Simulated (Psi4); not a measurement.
## Molecular dynamics of C2H2 (part 1 of 2)

System: C2H2, SMILES C#C.
Method: wB97X-D/cc-pVDZ, RKS (Psi4 1.11).

The geometry comes from this level: PBE0-D4/def2-TZVP (4 decimals).

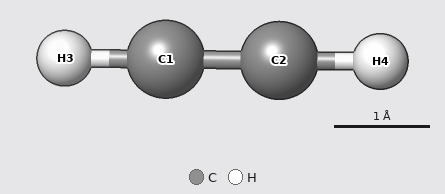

*The input geometry (ball-and-stick view, seen at a tilt; atoms are numbered from 1 in the order of the input).*

Bond lengths as drawn: C–C 1.20 Å and C–H 1.06 Å.

### Input (c2h2_ase.py)
```python
import numpy as np
from ase.calculators.psi4 import Psi4
from ase.io import read
from ase import units
from ase.md.velocitydistribution import MaxwellBoltzmannDistribution, Stationary
from ase.md.verlet import VelocityVerlet

a = read('c2h2.sdf')
calc = Psi4(atoms=a, method='wb97x-d', basis='cc-pVDZ', memory='1600MB', num_threads=1, charge=0, multiplicity=1, label='c2h2', reference='rks')
a.calc = calc

MaxwellBoltzmannDistribution(a, temperature_K=1000.0, rng=np.random.default_rng(139))
Stationary(a)
dyn = VelocityVerlet(a, 1.0 * units.fs)
def show():
    ep, ek = a.get_potential_energy(), a.get_kinetic_energy()
    print(f'step {dyn.nsteps:3d}  Epot {ep:14.6f}  Ekin {ek:9.6f}  Etot {ep + ek:14.6f} eV  T {a.get_temperature():7.1f} K')
dyn.attach(show)
dyn.run(40)
```

### File c2h2.sdf
```

     RDKit          3D

  4  3  0  0  0  0  0  0  0  0999 V2000
    0.1555   -0.5421    0.2004 C   0  0  0  0  0  0  0  0  0  0  0  0
   -0.1555    0.5421   -0.2004 C   0  0  0  0  0  0  0  0  0  0  0  0
    0.4322   -1.5065    0.5569 H   0  0  0  0  0  0  0  0  0  0  0  0
   -0.4322    1.5065   -0.5569 H   0  0  0  0  0  0  0  0  0  0  0  0
  2  1  3  0
  3  1  1  0
  4  2  1  0
M  END
$$$$
```

Launch command:
```bash
python c2h2_ase.py
```

### What the program printed
```
gradient() will perform analytic gradient computation.

   => Loading Basis Set <=

    Name: CC-PVDZ
    Role: ORBITAL
    Keyword: BASIS

   => WB97X-D: Empirical Dispersion <=

    Chai and Head-Gordon Dispersion Correction

        s6 =       1.000000

         ---------------------------------------------------------
                                   SCF
                              RKS Reference
                        1 Threads,   1525 MiB Core
         ---------------------------------------------------------

  ==> Geometry <==

    Molecular point group: c1
    Full point group: C1

    Geometry (in Angstrom), charge = 0, multiplicity = 1:

       Center              X                  Y                   Z               Mass
    ------------   -----------------  -----------------  -----------------  -----------------
         C           -0.006306689930    -0.556920274700    -0.263305139375    12.000000000000
         C            0.007955218808     0.561654794375     0.244142974591    12.000000000000
         H            0.090864021324    -1.665584378073    -0.438873485050     1.007825032230
         H           -0.110492772245     1.609211263418     0.667034098311     1.007825032230

  Running in c1 symmetry.

  Rotational constants: A =    201.45383  B =      1.12013  C =      1.11522 [cm^-1]
  Rotational constants: A = 6039433.84613  B =  33580.60897  C =  33433.31491 [MHz]
  Nuclear repulsion =   23.982228421628982

  Charge       = 0
  Multiplicity = 1
  Electrons    = 14
  Nalpha       = 7
  Nbeta        = 7

  ==> Algorithm <==

  SCF Algorithm Type is DF.
  DIIS enabled.
  MOM disabled.
  Fractional occupation disabled.
  Guess Type is SAD.
  Energy threshold   = 1.00e-08
  Density threshold  = 1.00e-08
  Integral threshold = 1.00e-12

  ==> Primary Basis <==

  Basis Set: CC-PVDZ
    Blend: CC-PVDZ
    Number of shells: 18
    Number of basis functions: 38
    Number of Cartesian functions: 40
    Spherical Harmonics?: true
    Max angular momentum: 2

  ==> DFT Potential <==

   => LibXC <=

    Version 7.1.2

   => Composite Functional: WB97X-D <=

    wB97X-D Hyb-GGA Exchange-Correlation Functional

    Deriv               =              1
    GGA                 =           TRUE
    Meta                =          FALSE

    Exchange Hybrid     =           TRUE
    MP2 Hybrid          =          FALSE

   => Exchange-Correlation Functionals <=

    1.0000   wB97X-D range-separated functional

   => Exact (HF) Exchange <=

    0.7780            HF,LR [omega = 0.2000]
    0.2220               HF

   => LibXC Density Thresholds  <==

    XC_HYB_GGA_XC_WB97X_D:  1.00E-14

   => Molecular Quadrature <=

    Radial Scheme          =       TREUTLER
    Pruning Scheme         =           NONE
    Nuclear Scheme         =       TREUTLER

    Blocking Scheme        =         OCTREE
    BS radius alpha        =              1
    Pruning alpha          =              1
    Radial Points          =             75
    Spherical Points       =            302
    Total Points           =          86975
    Total Blocks           =            706
    Max Points             =            256
    Max Functions          =             38
    Weights Tolerance      =       1.00E-15

   => Loading Basis Set <=

    Name: (CC-PVDZ AUX)
    Role: JKFIT
    Keyword: DF_BASIS_SCF

  ==> Integral Setup <==

  DFHelper Memory: AOs need 0.006 GiB; user supplied 1.025 GiB.
  SCF_SUBTYPE=INCORE selected. In-core MEM_DF algorithm will be used.
  Using in-core AOs.

  ==> MemDFJK: Density-Fitted J/K Matrices <==

    J tasked:                   Yes
    K tasked:                   Yes
    wK tasked:                  Yes
    Omega:                2.000E-01
    Memory [MiB]:              1049
    Algorithm:                 Core
    Schwarz Cutoff:           1E-12
    Mask sparsity (%):       0.0000
    Fitting Condition:        1E-10

   => Auxiliary Basis Set <=

  Basis Set: (CC-PVDZ AUX)
    Blend: CC-PVDZ-JKFIT
    Number of shells: 66
    Number of basis functions: 186
    Number of Cartesian functions: 212
    Spherical Harmonics?: true
    Max angular momentum: 3

  Cached 100.0% of DFT collocation blocks in 0.093 [GiB].

  Minimum eigenvalue in the overlap matrix is 1.3468801192E-03.
  Reciprocal condition number of the overlap matrix is 3.6167511909E-04.
    Using symmetric orthogonalization.

  ==> Pre-Iterations <==

  SCF Guess: Superposition of Atomic Densities via on-the-fly atomic UHF (no occupation information).

   -------------------------
    Irrep   Nso     Nmo
   -------------------------
     A         38      38
   -------------------------
    Total      38      38
   -------------------------

  ==> Iterations <==

                           Total Energy        Delta E     RMS |[F,P]|

   @DF-RKS iter SAD:   -76.50325034944819   -7.65033e+01   0.00000e+00
   @DF-RKS iter   1:   -77.22185887176428   -7.18609e-01   8.90707e-03 DIIS/ADIIS
   @DF-RKS iter   2:   -77.26948887788967   -4.76300e-02   5.27528e-03 DIIS/ADIIS
   @DF-RKS iter   3:   -77.29258472426480   -2.30958e-02   2.13591e-04 DIIS/ADIIS
   @DF-RKS iter   4:   -77.29260969685414   -2.49726e-05   1.90331e-04 DIIS/ADIIS
   @DF-RKS iter   5:   -77.29263583954025   -2.61427e-05   2.52231e-05 DIIS
   @DF-RKS iter   6:   -77.29263648851932   -6.48979e-07   3.32849e-06 DIIS
   @DF-RKS iter   7:   -77.29263651630781   -2.77885e-08   9.57531e-07 DIIS
   @DF-RKS iter   8:   -77.29263652057642   -4.26861e-09   3.10917e-07 DIIS
   @DF-RKS iter   9:   -77.29263652106890   -4.92477e-10   5.55732e-08 DIIS
   @DF-RKS iter  10:   -77.29263652108385   -1.49498e-11   9.02521e-09 DIIS
  Energy and wave function converged.

  ==> Post-Iterations <==

   Electrons on quadrature grid:
      Ntotal   =   14.0000000424 ; deviation = 4.239e-08

    Orbital Energies [Eh]
    ---------------------

    Doubly Occupied:

       1A    -10.319180     2A    -10.316060     3A     -0.844492
       4A     -0.641267     5A     -0.563086     6A     -0.369307
       7A     -0.368518

    Virtual:

       8A      0.097272     9A      0.109270    10A      0.146923
      11A      0.185572    12A      0.390927    13A      0.433757
      14A      0.543706    15A      0.551711    16A      0.656287
      17A      0.668042    18A      0.735470    19A      0.814231
      20A      0.894690    21A      0.974749    22A      1.077447
      23A      1.107652    24A      1.113080    25A      1.152563
      26A      1.306562    27A      1.425742    28A      1.454493
      29A      1.505783    30A      1.517430    31A      1.802472
      32A      1.824039    33A      1.923776    34A      2.173663
      35A      2.342780    36A      2.359013    37A      2.855186
      38A      3.161463

    Final Occupation by Irrep:
              A
    DOCC [     7 ]
    NA   [     7 ]
    NB   [     7 ]

  @DF-RKS Final Energy:   -77.29263652108385

   => Energetics <=

    Nuclear Repulsion Energy =             23.9822284216289816
    One-Electron Energy =                -150.4142452129225944
    Two-Electron Energy =                  56.9389276174173844
    DFT Exchange-Correlation Energy =      -7.7993119301395133
    Empirical Dispersion Energy =          -0.0002354170680909
    VV10 Nonlocal Energy =                  0.0000000000000000
    Total Energy =                        -77.2926365210838355

Computation Completed

Properties will be evaluated at   0.000000,   0.000000,   0.000000 [a0]

Properties computed using the SCF density matrix

 Multipole Moments:

 ------------------------------------------------------------------------------------
     Multipole            Electronic (a.u.)      Nuclear  (a.u.)        Total (a.u.)
 ------------------------------------------------------------------------------------

 L = 1.  Multiply by 2.5417464519 to convert [e a0] to [Debye]
 Dipole X            :          0.0101746           -0.0184014           -0.0082267
 Dipole Y            :          0.0418705           -0.0528481           -0.0109776
 Dipole Z            :         -0.1098573            0.2138936            0.1040363
 Magnitude           :                                                    0.1049369

 ------------------------------------------------------------------------------------

	total time  =          2 seconds =       0.03 minutes

         ------------------------------------------------------------
                                   SCF GRAD
         ------------------------------------------------------------

  ==> Geometry <==

    Molecular point group: c1
    Full point group: C1

    Geometry (in Angstrom), charge = 0, multiplicity = 1:

       Center              X                  Y                   Z               Mass
    ------------   -----------------  -----------------  -----------------  -----------------
         C           -0.006306689930    -0.556920274700    -0.263305139375    12.000000000000
         C            0.007955218808     0.561654794375     0.244142974591    12.000000000000
         H            0.090864021324    -1.665584378073    -0.438873485050     1.007825032230
         H           -0.110492772245     1.609211263418     0.667034098311     1.007825032230

  Nuclear repulsion =   23.982228421628982

  ==> Basis Set <==

  Basis Set: CC-PVDZ
    Blend: CC-PVDZ
    Number of shells: 18
    Number of basis functions: 38
    Number of Cartesian functions: 40
    Spherical Harmonics?: true
    Max angular momentum: 2

  ==> DFJKGrad: Density-Fitted SCF Gradients <==

    Gradient:                    1
    J tasked:                  Yes
    K tasked:                  Yes
    wK tasked:                 Yes
    Omega:               2.000E-01
    Integrals threads:           1
    Memory [MiB]:             1144
    Schwarz Cutoff:          1E-12
    Fitting Condition:       1E-10

   => Auxiliary Basis Set <=

  Basis Set: (CC-PVDZ AUX)
    Blend: CC-PVDZ-JKFIT
    Number of shells: 66
    Number of basis functions: 186
    Number of Cartesian functions: 212
    Spherical Harmonics?: true
    Max angular momentum: 3

  ==> DFT Potential <==

   => LibXC <=

    Version 7.1.2

   => Composite Functional: WB97X-D <=

    wB97X-D Hyb-GGA Exchange-Correlation Functional

    Deriv               =              1
    GGA                 =           TRUE
    Meta                =          FALSE

    Exchange Hybrid     =           TRUE
    MP2 Hybrid          =          FALSE

   => Exchange-Correlation Functionals <=

    1.0000   wB97X-D range-separated functional

   => Exact (HF) Exchange <=

    0.7780            HF,LR [omega = 0.2000]
    0.2220               HF

   => LibXC Density Thresholds  <==

    XC_HYB_GGA_XC_WB97X_D:  1.00E-14

   => Molecular Quadrature <=

    Radial Scheme          =       TREUTLER
    Pruning Scheme         =           NONE
    Nuclear Scheme         =       TREUTLER

    Blocking Scheme        =         OCTREE
    BS radius alpha        =              1
    Pruning alpha          =              1
    Radial Points          =             75
    Spherical Points       =            302
    Total Points           =          86975
    Total Blocks           =            706
    Max Points             =            256
    Max Functions          =             38
    Weights Tolerance      =       1.00E-15

  -Total Gradient:
     Atom            X                  Y                   Z
    ------   -----------------  -----------------  -----------------
       1       -0.007932315808     0.004034828169    -0.020522161794
       2        0.009914927118    -0.005586503077     0.002369480044
       3        0.004288965308    -0.035447795268     0.001203402094
       4       -0.006311281757     0.036992161898     0.016880259192

	total time  =          1 seconds =       0.02 minutes
```

### Standard output
```
step   0  Epot   -2103.440074  Ekin  0.664028  Etot   -2102.776046 eV  T  1284.3 K
step   1  Epot   -2103.410134  Ekin  0.637213  Etot   -2102.772921 eV  T  1232.4 K
step   2  Epot   -2103.296303  Ekin  0.529714  Etot   -2102.766589 eV  T  1024.5 K
step   3  Epot   -2103.198687  Ekin  0.435051  Etot   -2102.763636 eV  T   841.4 K
step   4  Epot   -2103.169178  Ekin  0.403986  Etot   -2102.765192 eV  T   781.3 K
step   5  Epot   -2103.188360  Ekin  0.419144  Etot   -2102.769215 eV  T   810.7 K
step   6  Epot   -2103.199798  Ekin  0.429215  Etot   -2102.770584 eV  T   830.1 K
step   7  Epot   -2103.187876  Ekin  0.421886  Etot   -2102.765990 eV  T   816.0 K
step   8  Epot   -2103.214243  Ekin  0.450159  Etot   -2102.764084 eV  T   870.6 K
step   9  Epot   -2103.295266  Ekin  0.523491  Etot   -2102.771775 eV  T  1012.5 K
step  10  Epot   -2103.319538  Ekin  0.543286  Etot   -2102.776252 eV  T  1050.8 K
step  11  Epot   -2103.220410  Ekin  0.451106  Etot   -2102.769304 eV  T   872.5 K
step  12  Epot   -2103.098231  Ekin  0.338620  Etot   -2102.759611 eV  T   654.9 K
step  13  Epot   -2103.094826  Ekin  0.334975  Etot   -2102.759851 eV  T   647.9 K
step  14  Epot   -2103.205980  Ekin  0.435966  Etot   -2102.770013 eV  T   843.2 K
step  15  Epot   -2103.287840  Ekin  0.513078  Etot   -2102.774762 eV  T   992.3 K
step  16  Epot   -2103.276665  Ekin  0.509170  Etot   -2102.767495 eV  T   984.8 K
step  17  Epot   -2103.271509  Ekin  0.505904  Etot   -2102.765605 eV  T   978.5 K
step  18  Epot   -2103.304173  Ekin  0.531555  Etot   -2102.772618 eV  T  1028.1 K
step  19  Epot   -2103.284271  Ekin  0.511054  Etot   -2102.773217 eV  T   988.4 K
step  20  Epot   -2103.197896  Ekin  0.430714  Etot   -2102.767182 eV  T   833.0 K
step  21  Epot   -2103.130440  Ekin  0.368163  Etot   -2102.762277 eV  T   712.1 K
step  22  Epot   -2103.156519  Ekin  0.394058  Etot   -2102.762461 eV  T   762.1 K
step  23  Epot   -2103.271662  Ekin  0.503618  Etot   -2102.768044 eV  T   974.0 K
step  24  Epot   -2103.387787  Ekin  0.612535  Etot   -2102.775253 eV  T  1184.7 K
step  25  Epot   -2103.400631  Ekin  0.625800  Etot   -2102.774830 eV  T  1210.4 K
step  26  Epot   -2103.322894  Ekin  0.557568  Etot   -2102.765326 eV  T  1078.4 K
step  27  Epot   -2103.280245  Ekin  0.515357  Etot   -2102.764888 eV  T   996.7 K
step  28  Epot   -2103.277090  Ekin  0.505692  Etot   -2102.771398 eV  T   978.1 K
step  29  Epot   -2103.227330  Ekin  0.459587  Etot   -2102.767743 eV  T   888.9 K
step  30  Epot   -2103.175078  Ekin  0.413547  Etot   -2102.761532 eV  T   799.8 K
step  31  Epot   -2103.207312  Ekin  0.443446  Etot   -2102.763866 eV  T   857.7 K
step  32  Epot   -2103.294322  Ekin  0.522614  Etot   -2102.771708 eV  T  1010.8 K
step  33  Epot   -2103.325173  Ekin  0.549073  Etot   -2102.776101 eV  T  1062.0 K
step  34  Epot   -2103.243501  Ekin  0.471966  Etot   -2102.771535 eV  T   912.8 K
step  35  Epot   -2103.123403  Ekin  0.359666  Etot   -2102.763737 eV  T   695.6 K
step  36  Epot   -2103.080249  Ekin  0.316508  Etot   -2102.763741 eV  T   612.2 K
step  37  Epot   -2103.119445  Ekin  0.350715  Etot   -2102.768730 eV  T   678.3 K
step  38  Epot   -2103.169364  Ekin  0.399224  Etot   -2102.770140 eV  T   772.1 K
step  39  Epot   -2103.201885  Ekin  0.433686  Etot   -2102.768199 eV  T   838.8 K
step  40  Epot   -2103.239769  Ekin  0.473062  Etot   -2102.766707 eV  T   914.9 K
```

### Trajectory as extended XYZ (Å, eV, eV/Å), 41 frames, from step=0 to step=40
```
4
Properties=species:S:1:pos:R:3:forces:R:3 step=0 energy=-2103.44009
C     0.1555   -0.5421    0.2004    0.2239  -0.7800   0.2883
C    -0.1555    0.5421   -0.2004   -0.2239   0.7800  -0.2883
H     0.4322   -1.5065    0.5569    0.0806  -0.2810   0.1039
H    -0.4322    1.5065   -0.5569   -0.0806   0.2810  -0.1039
4
Properties=species:S:1:pos:R:3:forces:R:3 step=1 energy=-2103.41015
C     0.1553   -0.5507    0.1970    0.2026  -0.8447   0.1209
C    -0.1564    0.5520   -0.1924   -0.1552   0.7731  -0.2917
H     0.4351   -1.5734    0.5029   -0.2928   1.0822  -0.2419
H    -0.4221    1.5577   -0.5583    0.2457  -1.0108   0.4114
4
Properties=species:S:1:pos:R:3:forces:R:3 step=2 energy=-2103.29632
C     0.1554   -0.5599    0.1938    0.0316  -0.3819  -0.2714
C    -0.1575    0.5625   -0.1846    0.0934   0.1578  -0.1166
H     0.4351   -1.6299    0.4465   -0.5203   2.0001  -0.3317
H    -0.4097    1.5992   -0.5557    0.3957  -1.7763   0.7185
```

The Psi4 run behind this (4 atoms in its input) took 2.1 min of wall time on one thread of AMD EPYC 7R43 (Zen 3). The host was shared with other jobs.
